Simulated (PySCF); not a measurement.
Frequency calculation of WSH$_{2}$

WSH$_{2}$, computed with RKS-based PBE0, W def2-TZVP with ECP60, S def2-TZVP, H def2-TZVP; non-relativistic Hamiltonian with a scalar-relativistic core potential; density fitting (PySCF 2.14.0).

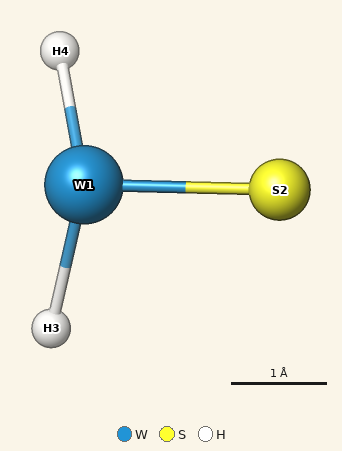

The input geometry (ball-and-stick view, seen at a tilt; atoms are numbered from 1 in the order of the input). Sticks mark near contacts.

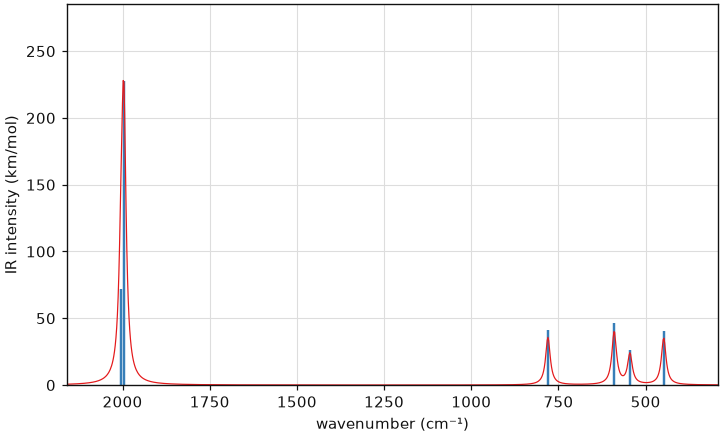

Harmonic infrared spectrum, unscaled: sticks (degenerate modes added up, dark ones marked on the axis) with a Lorentzian envelope of 16 cm⁻¹ full width, scaled to the tallest stick. 6 modes from 448 to 2004 cm⁻¹, none imaginary. The strongest line is at 1996 cm⁻¹ (228 km/mol). All modes, in cm⁻¹ (km/mol): 448 (41), 545 (27), 590 (46), 780 (41), 1996 (228), 2004 (72).

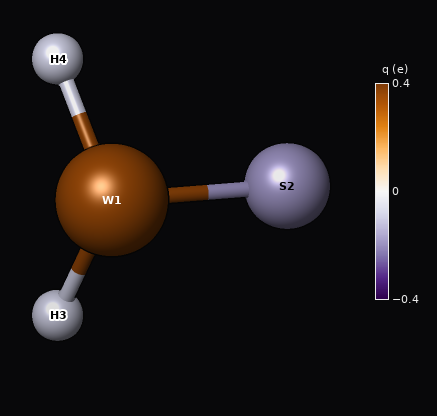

Mulliken charges, as the colour of each atom (ball-and-stick view, seen at a tilt; atoms are numbered from 1 in the order of the input). By element: W +0.38, S −0.19 and H −0.09 e.

These pictures come from the run below.

## Input file
```python
from pyscf import gto, scf, dft
mol = gto.M(atom='''
W      0.135786     0.235186    -0.124630
S     -0.811947    -1.406321     0.697887
H      1.729131     0.063595     0.458311
H     -0.809478     1.529275     0.458312''',
    basis={'W': 'def2-TZVP', 'S': 'def2-TZVP', 'H': 'def2-TZVP'},
    ecp={'W': 'def2-TZVP'},
    charge=0, spin=0)
mf = dft.RKS(mol, xc='PBE0')
mf.grids.atom_grid = (75, 302)
aux = {'W': 'def2-universal-JKFIT', 'S': 'def2-universal-JKFIT', 'H': 'def2-universal-JKFIT'}
mf = mf.density_fit(auxbasis=aux)
mf.conv_tol = 1e-09
mf.diis_space = 10
mf.max_cycle = 60
mf.verbose = 4
mf.kernel()
```

The script is an equivalent of the set-up of the self-consistent field. The run itself was carried out by a driver, which started from the orbitals of the step before it where there was one and computed the further properties.

Launched with:
```bash
OMP_NUM_THREADS=2 python axn.py task.json out
```

## Output
```
init E= -466.273598178899
  HOMO = -0.20202604974186  LUMO = -0.109877526623262  gap/eV = 2.50749
cycle= 1 E= -466.273598178902  delta_E= -3.41e-12  |g|= 2.02e-06  |ddm|= 2.49e-06
  HOMO = -0.202025349432574  LUMO = -0.109876932384117  gap/eV = 2.50749
Extra cycle  E= -466.273598178895  delta_E= 7.28e-12  |g|= 5.66e-06  |ddm|= 5.88e-06
converged SCF energy = -466.273598178895
```

## Key numbers

| quantity | value |
| --- | --- |
| outcome | converged |
| total energy | −466.273598 hartree |
| HOMO | −5.50 eV |
| LUMO | −2.99 eV |
| zero-point energy | 0.014497 hartree |
| dipole moment | 2.26 D |
| wavenumbers, lowest and highest | 448 and 2004 cm⁻¹ |
| hardware | 2 threads of Arm Neoverse V2, 112 GiB of memory available, shared host |
| wall time | 39 s (CPU time 70 s) |
| peak memory | 1 GiB |
